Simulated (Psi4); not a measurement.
**TPSS/aug-cc-pVDZ run of BBrF2 (SMILES FB(F)Br)**

What is the vertical singlet–triplet gap of BBrF2 at TPSS/aug-cc-pVDZ? 

Program for the calculation: Psi4 1.11.

**1. Starting point**

BBrF2: 4 atoms, total charge 0, spin state singlet. As SMILES, `FB(F)Br`. The coordinates come from a PBE0-D4/def2-TZVP relaxation.

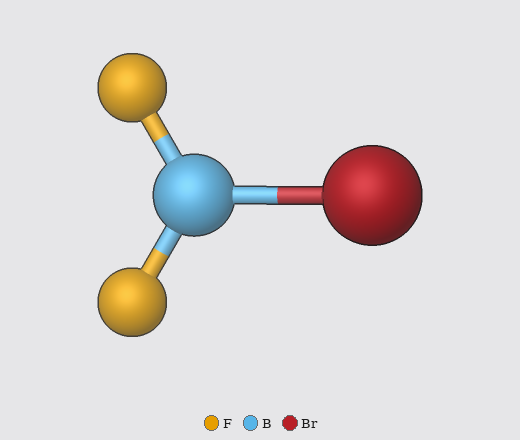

The structure, seen from a chosen angle (fluorine amber, boron blue, bromine red).

**2. Energy and gradient at TPSS/aug-cc-pVDZ**

The input, bbrf2.xyz:

```xyz
4
BBrF2
F     -0.215650    -1.366490    -0.109870
B     -0.127940    -0.063330    -0.022770
F     -1.212420     0.659630    -0.144250
Br     1.556010     0.770190     0.276890
```

The input, job.py:

```python
import psi4

psi4.set_memory('2200 MB')
psi4.set_num_threads(1)
psi4.core.set_output_file('bbrf2.out', False)

with open('bbrf2.xyz') as f:
    atoms = ''.join(f.readlines()[2:])
geom = psi4.geometry('0 1\n' + atoms + 'symmetry c1')

psi4.set_options({
    'puream': True,
    'e_convergence': 1e-09,
    'd_convergence': 1e-08,
    'scf_type': 'pk',
    'dft_radial_points': 99,
    'dft_spherical_points': 590,
})

result = psi4.gradient("tpss/aug-cc-pVDZ", molecule=geom)
print('gradient / Eh bohr^-1')
print(result.np.round(6))
for k, v in sorted(psi4.core.scalar_variables().items()):
    print(f'{k:45s} {v:18.10f}')
```

On the command line:

```sh
$ python job.py
```

bbrf2.out:

```text
[...]
  Running in c1 symmetry.
[...]
  Nuclear repulsion =  222.994940053662901
[...]
  Multiplicity = 1
[...]
  Nalpha       = 29
  Nbeta        = 29
[...]
    Number of basis functions: 105
[...]
   @RKS iter   1: -2798.55054333155840   -1.39306e+00   7.87807e-03 DIIS/ADIIS
[...]
   @RKS iter  11: -2798.76841458662784   -3.63798e-12   8.59923e-09 DIIS
[...]
    Orbital Energies [Eh]
    ---------------------
    Doubly Occupied:
       1A   -481.773771     2A    -61.994879     3A    -55.830045
       4A    -55.827835     5A    -55.827151     6A    -24.480505
       7A    -24.480482     8A     -8.516599     9A     -6.763648
      10A     -6.359447    11A     -6.351388    12A     -6.349112
      13A     -2.522812    14A     -2.520907    15A     -2.519268
      16A     -2.513163    17A     -2.513063    18A     -1.200867
      19A     -1.173733    20A     -0.756521    21A     -0.553617
      22A     -0.513943    23A     -0.472103    24A     -0.469794
      25A     -0.412714    26A     -0.397192    27A     -0.366776
      28A     -0.301412    29A     -0.287778
[...]
  @RKS Final Energy: -2798.76841458662784
   => Energetics <=
    Nuclear Repulsion Energy =            222.9949400536629014
    One-Electron Energy =               -4336.5596350266559966
    Two-Electron Energy =                1431.0488076631124841
    DFT Exchange-Correlation Energy =    -116.2525272767471023
    Empirical Dispersion Energy =           0.0000000000000000
    VV10 Nonlocal Energy =                  0.0000000000000000
    Total Energy =                      -2798.7684145866278413
[...]
 Multipole Moments:
 ------------------------------------------------------------------------------------
     Multipole            Electronic (a.u.)      Nuclear  (a.u.)        Total (a.u.)
 ------------------------------------------------------------------------------------
 L = 1.  Multiply by 2.5417464519 to convert [e a0] to [Debye]
 Dipole X            :          3.4010298           -3.3408945            0.0601353
 Dipole Y            :          1.6834180           -1.6536659            0.0297521
 Dipole Z            :          0.6052018           -0.5945056            0.0106962
 Magnitude           :                                                    0.0679400
[...]
  -Total Gradient:
     Atom            X                  Y                   Z
    ------   -----------------  -----------------  -----------------
       1        0.001467602038     0.026409604264     0.001719038628
       2       -0.018296531839    -0.009062405984    -0.003256891120
       3        0.021783898705    -0.014894544554     0.002419350328
       4       -0.004943500605    -0.002446979410    -0.000879471194
[...]
```

The script printed:

```text
gradient / Eh bohr^-1
[[ 0.001468  0.02641   0.001719]
 [-0.018297 -0.009062 -0.003257]
 [ 0.021784 -0.014895  0.002419]
 [-0.004944 -0.002447 -0.000879]]
CURRENT ENERGY                                  -2798.7684145866
CURRENT REFERENCE ENERGY                        -2798.7684145866
DD SOLVATION ENERGY                                 0.0000000000
DFT FUNCTIONAL TOTAL ENERGY                     -2798.7684145866
DFT TOTAL ENERGY                                -2798.7684145866
DFT VV10 ENERGY                                     0.0000000000
DFT XC ENERGY                                    -116.2525272767
GRID ELECTRONS ALPHA                               29.0000000071
GRID ELECTRONS BETA                                29.0000000071
GRID ELECTRONS TOTAL                               58.0000000142
NUCLEAR REPULSION ENERGY                          222.9949400537
ONE-ELECTRON ENERGY                             -4336.5596350267
PCM POLARIZATION ENERGY                             0.0000000000
PE ENERGY                                           0.0000000000
SCF ITERATION ENERGY                            -2798.7684145866
SCF ITERATIONS                                     11.0000000000
SCF TOTAL ENERGY                                -2798.7684145866
TWO-ELECTRON ENERGY                              1431.0488076631
XC GRID RADIAL POINTS                              99.0000000000
XC GRID SPHERICAL POINTS                          590.0000000000
XC GRID TOTAL POINTS                           227746.0000000000
```

Run time: 47 s. Hardware: 1 thread of AMD EPYC 9R45 (Zen 5), shared host; peak memory 1.2 GiB.

**3. The triplet, same level**

The input, job.in:

```
memory 2200 MB

molecule {
  0 3
  F     -0.215650    -1.366490    -0.109870
  B     -0.127940    -0.063330    -0.022770
  F     -1.212420     0.659630    -0.144250
  Br     1.556010     0.770190     0.276890
  symmetry c1
}

set basis aug-cc-pVDZ
set reference uks
set puream true
set e_convergence 1e-09
set d_convergence 1e-08
set scf_type pk
set dft_radial_points 99
set dft_spherical_points 590
set maxiter 100

result, w = gradient('tpss', return_wfn=True)
print_variables()
```

On the command line:

```sh
$ psi4 -i job.in -o job.out -n 1
```

job.out:

```text
[...]
  Running in c1 symmetry.
[...]
  Nuclear repulsion =  222.994940053662901
[...]
  Multiplicity = 3
[...]
  Nalpha       = 30
  Nbeta        = 28
[...]
    Number of basis functions: 105
[...]
   @UKS iter   1: -2798.24942324917720   -1.09194e+00   8.01955e-03 DIIS/ADIIS
[...]
   @UKS iter  15: -2798.51434906318900   -9.09495e-13   5.58073e-09 DIIS
[...]
   @S^2 Observed:                2.004163511E+00
[...]
    Orbital Energies [Eh]
    ---------------------
    Alpha Occupied:
       1A   -481.861287     2A    -62.079693     3A    -55.917553
       4A    -55.913110     5A    -55.910968     6A    -24.446674
       7A    -24.446651     8A     -8.601155     9A     -6.665007
      10A     -6.448703    11A     -6.436704    12A     -6.428603
      13A     -2.611500    14A     -2.609694    15A     -2.603612
      16A     -2.594580    17A     -2.594080    18A     -1.165503
      19A     -1.139886    20A     -0.825579    21A     -0.523858
      22A     -0.480886    23A     -0.472107    24A     -0.439427
      25A     -0.396201    26A     -0.379364    27A     -0.377809
      28A     -0.364106    29A     -0.349301    30A     -0.052877
    Alpha Virtual:
[...]
  @UKS Final Energy: -2798.51434906318900
   => Energetics <=
    Nuclear Repulsion Energy =            222.9949400536629014
    One-Electron Energy =               -4334.5626015248417389
    Two-Electron Energy =                1429.2953260255819714
    DFT Exchange-Correlation Energy =    -116.2420136175914394
    Empirical Dispersion Energy =           0.0000000000000000
    VV10 Nonlocal Energy =                  0.0000000000000000
    Total Energy =                      -2798.5143490631890018
  UHF NO Occupations:
  HONO-2 :   28  A 1.9990051
  HONO-1 :   29  A 1.0000000
[...]
 Multipole Moments:
 ------------------------------------------------------------------------------------
     Multipole            Electronic (a.u.)      Nuclear  (a.u.)        Total (a.u.)
 ------------------------------------------------------------------------------------
 L = 1.  Multiply by 2.5417464519 to convert [e a0] to [Debye]
 Dipole X            :          4.4109784           -3.3408945            1.0700839
 Dipole Y            :          2.1833271           -1.6536659            0.5296612
 Dipole Z            :          0.7849577           -0.5945056            0.1904521
 Magnitude           :                                                    1.2090875
[...]
  -Total Gradient:
     Atom            X                  Y                   Z
    ------   -----------------  -----------------  -----------------
       1       -0.004799209625     0.082668103975     0.003969865901
       2       -0.030190652546    -0.014949841025    -0.005365411509
       3        0.062485031170    -0.054108477704     0.006290090336
       4       -0.027478239478    -0.013601407825    -0.004891546218
[...]
```

Run time: 69 s. Hardware: 1 thread of AMD EPYC 9R45 (Zen 5), shared host; peak memory 1.2 GiB.

**4. Summary of results**

Level: TPSS/aug-cc-pVDZ.

| quantity | value |
| --- | --- |
| singlet: total energy | -2798.76841 Eh |
| singlet: dipole moment | 0.17 D |
| singlet: HOMO energy | -7.83 eV |
| singlet: LUMO energy | -1.40 eV |
| singlet: HOMO–LUMO gap | 6.43 eV |
| singlet: largest force on an atom | 1.363 eV/Å |
| triplet: total energy | -2798.51435 Eh |
| triplet: dipole moment | 3.07 D |
| triplet: HOMO energy (highest over α and β) | -1.44 eV |
| triplet: ⟨S²⟩ | 2.004 |
| triplet: largest force on an atom | 4.263 eV/Å |
| vertical energy of the triplet above the singlet | 6.913 eV |

In words: At this shape the triplet lies 6.91 eV (667 kJ/mol) above the singlet. The largest force (singlet) is 1.36 eV/Å: the shape isn't a stationary point for this species at this level.
